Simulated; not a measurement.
# What KCaF3 (model cell, started as cubic perovskite with Ca in the octahedra) distorts into, part 2 of 3

Aim: this structure of KCaF3 (model cell, started as cubic perovskite with Ca in the octahedra) is to be tested for unstable modes, and one is followed downhill.

DFT LDA, scalar-relativistic, plane waves, PAW.

So far, highest frequency on the path or at a solved wavevector (cm⁻¹): step 2 (the dispersion) 556. Also lowest frequency on the path (cm⁻¹): step 2 -113.

The structure was built from a prototype and need not be the compound's stable phase.

### 5. Energy along the mode, all amplitudes (two of the runs are shown above)

An imaginary frequency means negative curvature, so the energy should fall and then rise again as anharmonic terms take over.

This step gave:

| Quantity | Value |
| --- | --- |
| depth at the lowest point sampled | 23.46 meV/atom |
| largest atomic shift at that point | 0.6 Å |

Table of energy from the parent by largest atomic shift:

| largest atomic shift (Å) | energy from the parent (meV/atom) |
| --- | --- |
| 0.000 | 0 |
| 0.040 | -0.276 |
| 0.080 | -1.09 |
| 0.140 | -3.27 |
| 0.220 | -7.62 |
| 0.320 | -14.3 |
| 0.450 | -22.2 |
| 0.600 | -23.5 |

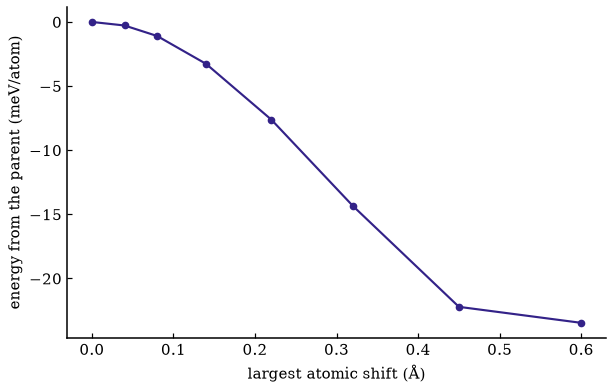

Energy from the parent against largest atomic shift.

Displacement at unit largest shift by atom:

| atom | x (Å) | y (Å) | z (Å) | size |
| --- | --- | --- | --- | --- |
| K1 | 0.00 | 0.00 | 0.00 | 0.00 |
| K2 | 0.00 | 0.00 | 0.00 | 0.00 |
| Ca3 | 0.00 | 0.00 | 0.00 | 0.00 |
| Ca4 | 0.00 | 0.00 | 0.00 | 0.00 |
| F5 | 0.00 | -1.00 | 0.00 | 1.00 |
| F6 | 0.00 | 1.00 | 0.00 | 1.00 |
| F7 | 0.00 | 0.00 | 1.00 | 1.00 |
| F8 | 0.00 | 0.00 | -1.00 | 1.00 |
| F9 | 0.00 | 0.00 | 0.00 | 0.00 |
| F10 | 0.00 | 0.00 | 0.00 | 0.00 |

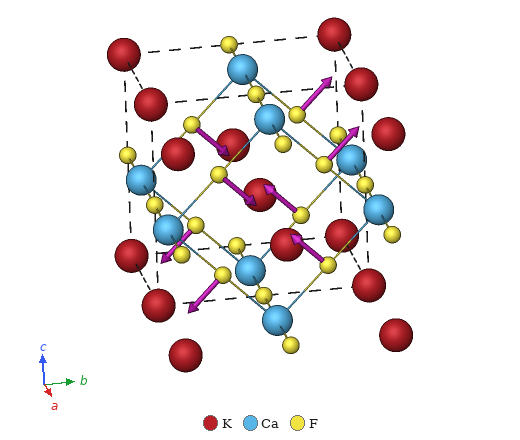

Displacement at unit largest shift as arrows, the longest 1 Å. 2×1×1 cells are drawn. Some periodic images of atoms are drawn too.

The lowest of the steps tried is the last one, at 0.6 Å, 23.5 meV/atom below the parent; the bottom of the well need not coincide with a step.

### 6. Relaxing from the distorted cell

Starting from the lowest point found, all atoms and the cell are let go, so that strain and other modes of the same symmetry can join in.

Contents of input.yaml:

```yaml
crystal:
  lattice:
    - [-4.3207109843, 0.0, 0.0]
    - [0.0, -4.3207109843, -4.3207109843]
    - [0.0, -4.3207109843, 4.3207109843]
  atoms:
    - { symbol: K, position: [0.0, 0.0, 0.0] }
    - { symbol: K, position: [0.0, 0.5, 0.5] }
    - { symbol: Ca, position: [0.5, 0.0, 0.5] }
    - { symbol: Ca, position: [0.5, 0.5, 0.0] }
    - { symbol: F, position: [0.5, 0.8194330172, 0.8194330172] }
    - { symbol: F, position: [0.5, 0.1805669828, 0.1805669828] }
    - { symbol: F, position: [0.5, 0.6805669828, 0.3194330172] }
    - { symbol: F, position: [0.5, 0.3194330172, 0.6805669828] }
    - { symbol: F, position: [1.0, 0.0, 0.5] }
    - { symbol: F, position: [1.0, 0.5, 0.0] }
kpoints:
  mp_grid: { grid: [6, 4, 4] }
hamiltonian:
  xc: lda
scf:
  occupations: { method: fixed }
output:
  forces: true
  stress: true
  eigenvalues: true
  write_density: true
  write_potential: true
  elf: true
  volumetric_format: npy
relax:
  adjacent_minimum: "off"
  f_tol: 0.002
  max_steps: 120
  cell: { stress_tol: 0.03 }
```

On the command line:

```console
dft run input.yaml --threads 4 --pin off --max-ram 14336MiB --backend cpu --events-out ev --progress --plain --runs-dir out
```

Numbers of over 12 decimals in the logs are rounded to 6 here.

What it wrote:

```text
[...]
Crystal: 10 atoms, lattice volume = 161.323 Å³
Basis set: ecut = 420 eV, 3171 PW (Γ)
Bands: 50, of which v1, the nominal top of the filled ones, is band 40 counted from 1 (39 counted from 0)
Symmetry: 16 space group operations
[...]
k-points: 24 of 96
[...]
SCF iter   1: F=—  HF=-11318.593161 eV  |F-HF|=—  |Δ(HF+E_count)|=         —  Δρ=1.77e-2  dr2=3.70e-1  ethr=1.77e-3  ⟨swp⟩=5.4  Hψ=4327  notcnv=0  defer=163
[...]
SCF iter   7: F=-11318.489339 eV  HF=-11318.489339 eV  |F-HF|=1.05e-8  |Δ(HF+E_count)|=   5.05e-7  Δρ=4.66e-6  dr2=4.09e-8  ethr=1.25e-10  ⟨swp⟩=15.8  Hψ=10557  notcnv=0
SCF 1 converged in 7 iterations: F = -11318.489339 eV  dr2 = 4.09e-8
[...]
relax step   1: F+E_penalty+E_count = -11318.48933949 eV  Δ(F+E_penalty+E_count) = +0.000e0 eV  max|allowed force component| = 9.816e-2 eV/Å  Δτ_max = 0.0000 Å  P = -2.105 GPa  Ω = 161.323 Å³  (7 SCF iters, dr2 threshold 1.00e-7 eV, accepted)
Crystal: 10 atoms, lattice volume = 155.504 Å³
Basis set: ecut = 420 eV, 3051 PW (Γ)
[...]
iter 1 solved again at ethr=3.25e-5 eV; its pass at ethr=3.10e-3 eV (dr2=2.60e-2 eV) is discarded
[...]
SCF iter   7: F=-11318.585619 eV  HF=-11318.585619 eV  |F-HF|=3.96e-8  |Δ(HF+E_count)|=   4.12e-7  Δρ=8.21e-6  dr2=7.85e-8  ethr=1.25e-9  ⟨swp⟩=8.9  Hψ=7688  notcnv=0
SCF 2 converged in 7 iterations: F = -11318.585619 eV  dr2 = 7.85e-8
relax step   2: F+E_penalty+E_count = -11318.58561910 eV  Δ(F+E_penalty+E_count) = -9.628e-2 eV  max|allowed force component| = 4.114e-2 eV/Å  Δτ_max = 0.0164 Å  P = -0.011 GPa  Ω = 155.504 Å³  energy of the carried Pulay correction = +2.333e-2 eV  (7 SCF iters, dr2 threshold 1.00e-6 eV, accepted)
Crystal: 10 atoms, lattice volume = 154.916 Å³
Basis set: ecut = 420 eV, 3039 PW (Γ)
[...]
SCF iter   5: F=-11318.596113 eV  HF=-11318.596113 eV  |F-HF|=2.43e-7  |Δ(HF+E_count)|=   2.24e-8  Δρ=1.92e-5  dr2=3.90e-7  ethr=1.25e-9  ⟨swp⟩=14.9  Hψ=9542  notcnv=0
SCF 3 converged in 5 iterations: F = -11318.596113 eV  dr2 = 3.90e-7
relax step   3: F+E_penalty+E_count = -11318.59611297 eV  Δ(F+E_penalty+E_count) = -1.049e-2 eV  max|allowed force component| = 3.004e-3 eV/Å  Δτ_max = 0.0009 Å  P = +0.110 GPa  Ω = 154.916 Å³  energy of the carried Pulay correction = +2.573e-2 eV  (5 SCF iters, dr2 threshold 1.00e-6 eV, accepted)
[...]
relax step   4: F+E_penalty+E_count = -11318.59512694 eV  Δ(F+E_penalty+E_count) = +9.860e-4 eV  max|allowed force component| = 1.726e-3 eV/Å  Δτ_max = 0.0015 Å  P = -0.007 GPa  Ω = 155.184 Å³  energy of the carried Pulay correction = +2.463e-2 eV  (5 SCF iters, dr2 threshold 7.40e-8 eV, accepted)
[...]
relax step   5: F+E_penalty+E_count = -11318.57791137 eV  Δ(F+E_penalty+E_count) = +1.722e-2 eV  max|allowed force component| = 1.762e-3 eV/Å  Δτ_max = 0.0000 Å  P = -0.234 GPa  Ω = 155.184 Å³  stress off target by 3.16e-1 GPa  SCF on the basis re-selected at this cell (its energy is not comparable with the rows above)  (7 SCF iters)
[...]
relax step   6: F+E_penalty+E_count = -11318.58119533 eV  Δ(F+E_penalty+E_count) = -3.284e-3 eV  max|allowed force component| = 2.851e-3 eV/Å  Δτ_max = 0.0072 Å  P = -0.011 GPa  Ω = 154.543 Å³  energy of the carried Pulay correction = +2.608e-3 eV  (5 SCF iters, dr2 threshold 2.50e-7 eV, accepted)
[...]
relax step   7: F+E_penalty+E_count = -11318.58120468 eV  Δ(F+E_penalty+E_count) = -9.344e-6 eV  max|allowed force component| = 1.227e-4 eV/Å  Δτ_max = 0.0014 Å  P = +0.000 GPa  Ω = 154.542 Å³  energy of the carried Pulay correction = +2.609e-3 eV  (6 SCF iters, dr2 threshold 5.08e-10 eV, accepted)
[...]
SCF iter   5: F=-11318.578663 eV  HF=-11318.578663 eV  |F-HF|=2.00e-11  |Δ(HF+E_count)|=  2.18e-11  Δρ=1.53e-7  dr2=2.42e-11  ethr=1.00e-12  ⟨swp⟩=14.8  Hψ=8101  notcnv=0
SCF 8 converged in 5 iterations: F = -11318.578663 eV  dr2 = 2.42e-11
relax step   8: F+E_penalty+E_count = -11318.57866304 eV  Δ(F+E_penalty+E_count) = +2.542e-3 eV  max|allowed force component| = 1.528e-4 eV/Å  Δτ_max = 0.0000 Å  P = -0.019 GPa  Ω = 154.542 Å³  stress off target by 2.78e-2 GPa  SCF on the basis re-selected at this cell (its energy is not comparable with the rows above)  (5 SCF iters)
[...]
SCF converged after 5 iterations
Free energy (F): -11318.578663 eV
[...]
Internal energy: -11318.578663 eV  (E = F + TS)
E sigma→0 (E₀):  -11318.578663 eV
Fermi energy:    1.839529 eV
[...]
--- Forces (eV/Å), atoms counted from 1 ---
  atom   1  K      0.00000000     0.00000000    -0.00000000
  atom   2  K      0.00000000     0.00000000     0.00000000
  atom   3  Ca     0.00000000    -0.00000000     0.00000000
  atom   4  Ca     0.00000000    -0.00000000     0.00000000
  atom   5  F     -0.00000000     0.00015280    -0.00000000
  atom   6  F      0.00000000    -0.00015280     0.00000000
  atom   7  F     -0.00000000     0.00000000    -0.00015280
  atom   8  F      0.00000000    -0.00000000     0.00015280
  atom   9  F      0.00000000    -0.00000000     0.00000000
  atom  10  F      0.00000000    -0.00000000     0.00000000
  max |Σ_I F_I| component: 5.42e-20 eV/Å
--- Stress (GPa, compression-positive) ---
       -0.002733      -0.000000       0.000000
       -0.000000      -0.027756      -0.000000
        0.000000      -0.000000      -0.027756
  P = ⅓ Tr σ = -0.0194 GPa (-0.194 kbar)
--- Band table (eV; the first three rows and the last of 24) ---
  k-point 0: bands = [... 36 lower, 1.4861, 1.6718, 1.8395, 1.8395, 8.4756, 10.5762, 10.5762, 10.8192, ... 6 higher]
  k-point 1: bands = [... 36 lower, 1.5336, 1.6341, 1.7061, 1.7975, 8.9434, 10.7345, 10.7789, 10.9466, ... 6 higher]
  k-point 2: bands = [... 36 lower, 1.5354, 1.5354, 1.7745, 1.7745, 10.0632, 10.0632, 11.0249, 11.0249, ... 6 higher]
  k-point 23: bands = [... 36 lower, 1.4948, 1.4948, 1.6902, 1.6902, 11.1236, 11.1236, 11.1603, 11.1603, ... 6 higher]
--- Relaxed structure (6 steps of the walk, 6 accepted, 2 SCFs on fresh bases) ---
  F+E_penalty+E_count = -11318.57866304 eV   max|allowed force component| = 1.528e-4 eV/Å   (the final SCF, on the basis selected at the relaxed cell)
  cell:  # Å, volume = 154.5422 Å³
    - [-4.370408, 0, 0]
    - [0, -4.204821, -4.204821]
    - [0, -4.204821, 4.204821]
  atoms:
    - { symbol: K, position: [0, 0, 0] }
    - { symbol: K, position: [0, 0.500000, 0.500000] }
    - { symbol: Ca, position: [0.5, 0.0, 0.500000] }
    - { symbol: Ca, position: [0.5, 0.500000, 0.0] }
    - { symbol: F, position: [0.5, 0.821947, 0.821947] }
    - { symbol: F, position: [0.5, 0.178053, 0.178053] }
    - { symbol: F, position: [0.5, 0.678053, 0.321947] }
    - { symbol: F, position: [0.5, 0.321947, 0.678053] }
    - { symbol: F, position: [1.0, 0.0, 0.500000] }
    - { symbol: F, position: [1.0, 0.500000, 0.0] }
```

Wall time 27 s (4 threads of Arm Neoverse V1, shared host); peak memory 0.56 GiB; 1.7 min of CPU time.

The steps of the relaxation:

| step | energy less that of the first step (eV) | largest force component (eV/Å) | pressure (GPa) | volume (Å³) |
| --- | --- | --- | --- | --- |
| 1 | 0.0000 | 0.0982 | -2.11 | 161.32 |
| 2 | -0.0963 | 0.0411 | -0.01 | 155.50 |
| 3 | -0.1068 | 0.0030 | 0.11 | 154.92 |
| 4 | -0.1058 | 0.0017 | -0.01 | 155.18 |
| 5* | -0.0886 | 0.0018 | -0.23 | 155.18 |
| 6 | -0.0919 | 0.0029 | -0.01 | 154.54 |
| 7 | -0.0919 | 0.0001 | 0.00 | 154.54 |
| 8* | -0.0893 | 0.0002 | -0.02 | 154.54 |

Relaxation steps marked * repeat the geometry before them on a plane-wave basis chosen anew for their cell, so energy and pressure can jump there.

Forces are held to the 16 operations that the run works with; a distortion that breaks them can't arise in this run.

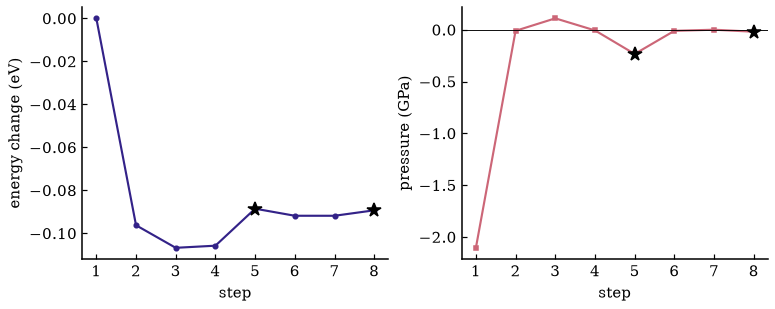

Energy and pressure along the relaxation. Stars mark steps on a basis chosen anew.

| cell as run | before | after | change |
| --- | --- | --- | --- |
| a (Å) | 4.321 | 4.370 | +1.2 % |
| b (Å) | 6.110 | 5.947 | -2.7 % |
| c (Å) | 6.110 | 5.947 | -2.7 % |
| volume (Å³/atom) | 16.13 | 15.45 | -4.2 % |

The atoms that moved most (Å, as changes of fractional coordinates times the final cell):

| atom | dx | dy | dz | length |
| --- | --- | --- | --- | --- |
| F6 | 0.000 | 0.021 | 0.000 | 0.021 |
| F7 | 0.000 | 0.000 | 0.021 | 0.021 |
| F8 | 0.000 | 0.000 | -0.021 | 0.021 |
| F5 | 0.000 | -0.021 | 0.000 | 0.021 |

The relaxed structure:

```cif
data_structure
_symmetry_space_group_name_H-M 'P 1'
_symmetry_Int_Tables_number 1
_cell_length_a 4.3704
_cell_length_b 5.9465
_cell_length_c 5.9465
_cell_angle_alpha 90.000
_cell_angle_beta 90.000
_cell_angle_gamma 90.000
_cell_volume 154.54
loop_
_atom_site_label
_atom_site_type_symbol
_atom_site_fract_x
_atom_site_fract_y
_atom_site_fract_z
_atom_site_occupancy
K1 K 0.00000 0.00000 0.00000 1
K2 K 0.00000 0.50000 0.50000 1
Ca3 Ca 0.50000 0.00000 0.50000 1
Ca4 Ca 0.50000 0.50000 0.00000 1
F5 F 0.50000 0.82195 0.82195 1
F6 F 0.50000 0.17805 0.17805 1
F7 F 0.50000 0.67805 0.32195 1
F8 F 0.50000 0.32195 0.67805 1
F9 F 0.00000 0.00000 0.50000 1
F10 F 0.00000 0.50000 0.00000 1
```

This step gave:

```yaml
pressure: -0.01942 GPa
gap_on_the_k_mesh: 6.636 eV
volume_per_atom: 15.45 Å³
```

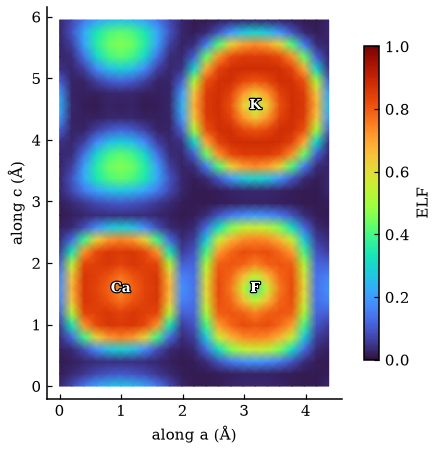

ELF in the ac plane at fractional y = 0.500, with atoms of K and Ca and F within 0.2 Å of it. It is the smooth field of the valence electrons, not physical close to the nuclei. The map starts off the cell's origin, so that atoms lie inside it.

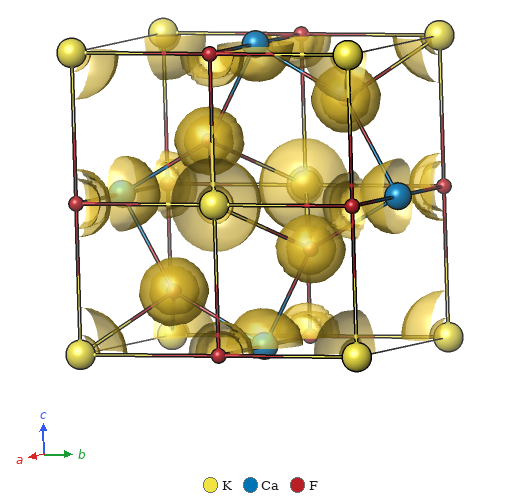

Surface of ELF = 0.8.

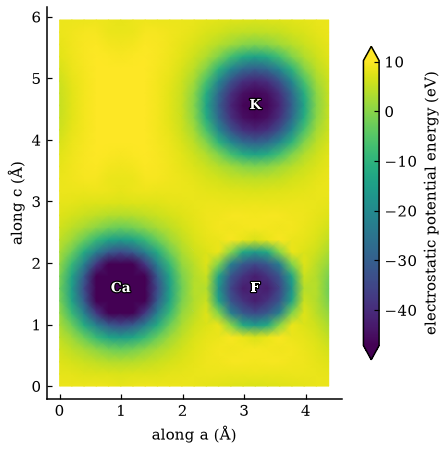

Electrostatic potential energy in the ac plane at fractional y = 0.500, with atoms of K and Ca and F within 0.2 Å of it. With pseudopotentials it is smooth inside the atoms' cores, unlike the true potential. The map starts off the cell's origin, so that atoms lie inside it.

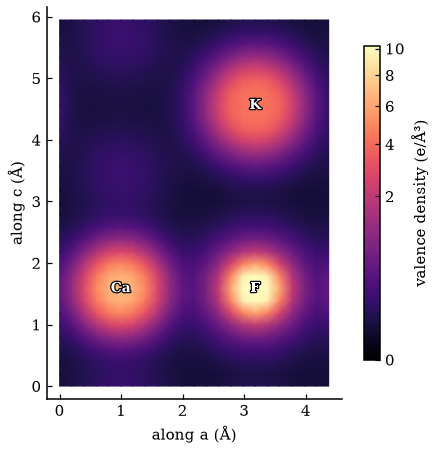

Valence density in the ac plane at fractional y = 0.500, with atoms of K and Ca and F within 0.2 Å of it. It is the smooth field of the valence electrons, not physical close to the nuclei. The map starts off the cell's origin, so that atoms lie inside it. The colour scale is stretched toward low values.

The distorted start has space group P4/mbm; the relaxation ends in P4/mbm.

### 7. The new phase in its own primitive cell

The relaxed structure is symmetrised, reduced to its primitive cell and relaxed tightly, as its phonons need.

Contents of input.yaml:

```yaml
crystal:
  lattice:
    - [5.9465147978, 0.0, 0.0]
    - [0.0, 5.9465147978, 0.0]
    - [0.0, 0.0, 4.3704078102]
  atoms:
    - { symbol: K, position: [0.0, 0.5, 0.0] }
    - { symbol: K, position: [0.5, 0.0, 0.0] }
    - { symbol: Ca, position: [0.0, 0.0, 0.5] }
    - { symbol: Ca, position: [0.5, 0.5, 0.5] }
    - { symbol: F, position: [0.8219470081, 0.3219470081, 0.5] }
    - { symbol: F, position: [0.1780529919, 0.6780529919, 0.5] }
    - { symbol: F, position: [0.6780529919, 0.8219470081, 0.5] }
    - { symbol: F, position: [0.3219470081, 0.1780529919, 0.5] }
    - { symbol: F, position: [0.0, 0.0, 0.0] }
    - { symbol: F, position: [0.5, 0.5, 0.0] }
kpoints:
  mp_grid: { grid: [4, 4, 4] }
hamiltonian:
  xc: lda
scf:
  occupations: { method: fixed }
output:
  forces: true
  stress: true
  eigenvalues: true
relax:
  adjacent_minimum: "off"
  f_tol: 0.001
  max_steps: 60
  cell: { stress_tol: 0.01 }
```

What it wrote:

```text
[...]
Crystal: 10 atoms, lattice volume = 154.542 Å³
Basis set: ecut = 420 eV, 3031 PW (Γ)
Bands: 50, of which v1, the nominal top of the filled ones, is band 40 counted from 1 (39 counted from 0)
Symmetry: 16 space group operations
[...]
k-points: 18 of 64
[...]
atoms:
    - { symbol: K, position: [0, 0.5, 0.0] }
    - { symbol: K, position: [0.5, 0, 0.0] }
    - { symbol: Ca, position: [0, 0, 0.5] }
    - { symbol: Ca, position: [0.5, 0.5, 0.5] }
    - { symbol: F, position: [0.821994, 0.321994, 0.5] }
    - { symbol: F, position: [0.178006, 0.678006, 0.5] }
    - { symbol: F, position: [0.678006, 0.821994, 0.5] }
    - { symbol: F, position: [0.321994, 0.178006, 0.5] }
    - { symbol: F, position: [0, 0, 0.0] }
    - { symbol: F, position: [0.5, 0.5, 0.0] }
[key lines of the parts left out:]
SCF converged after 4 iterations
Free energy (F): -11318.578567 eV
Fermi energy:    1.842514 eV
P = ⅓ Tr σ = -0.0025 GPa (-0.025 kbar)
```

It took 6.7 s on 4 threads; peak memory 0.52 GiB.

Little changed from the start: no atom moved by 0.005 Å and no cell edge by 0.1 %.

A gap read on the k-mesh alone can miss the band edges.

Numbers from this step:

```yaml
pressure: -0.002521 GPa
gap_on_the_k_mesh: 6.637 eV
direct_gap_on_mesh: 6.637 eV
```

The largest force component left is 0.050 meV/Å and the pressure is -0.003 GPa, within the tolerances set. The cell now holds 15.45 Å³/atom.

[end of part 2 of 3]

[Logs are printed without paths, hosts, clocks, repeated set-up lines and the standing remarks that a program may print on its own settings, such as how far it seeks lower states.]

[Hosts, paths, dates, database ids (printed as entryN), source tags and the programs' standing remarks are cut or masked in the printed files.]
